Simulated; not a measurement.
# Neighbours in In₂O, shell by shell

In₂O (space group Pn3̄m, No. 224), with a = 5.024 Å. This is the relaxed structure, by PBEsol.

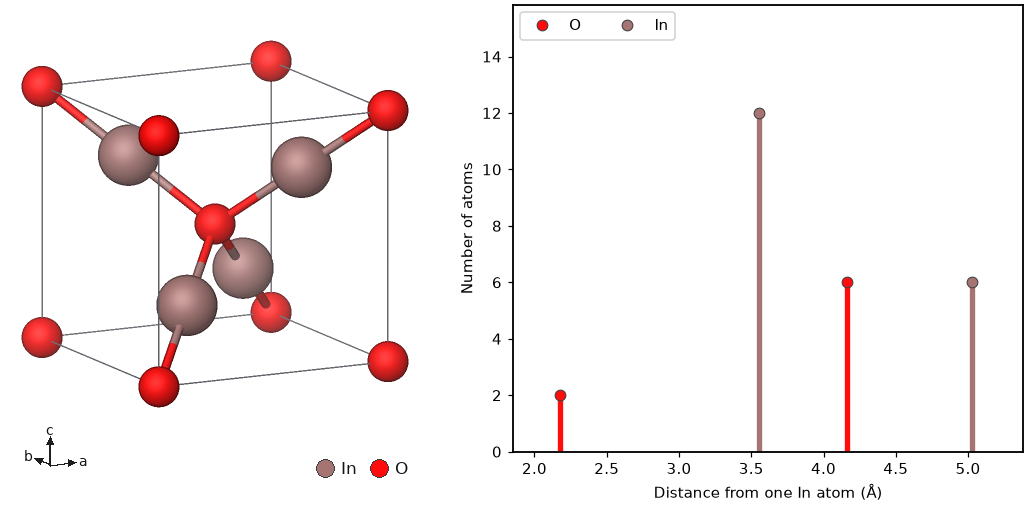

Counting outward from one In, the atoms come in shells: 2 O at 2.18 Å, 12 In at 3.55 Å, 6 O at 4.17 Å and 6 In at 5.02 Å. These are the distances at which a pair distribution function of the crystal peaks. The nearest other In atoms lie 3.55 Å away, 1.63 times as far as the first shell.

| distance (Å) | element | atoms |
| --- | --- | --- |
| 2.175 | O | 2 |
| 3.552 | In | 12 |
| 4.166 | O | 6 |
| 5.024 | In | 6 |

The structure was constructed for the calculation and doesn't come from an experiment.

Measured cost: 3.4 s on 8 threads of Intel Xeon Platinum 8488C (Sapphire Rapids), shared host (cell relaxation, PBEsol, In2O, 6 atoms, k-mesh 8×8×8, cutoff 420 eV).
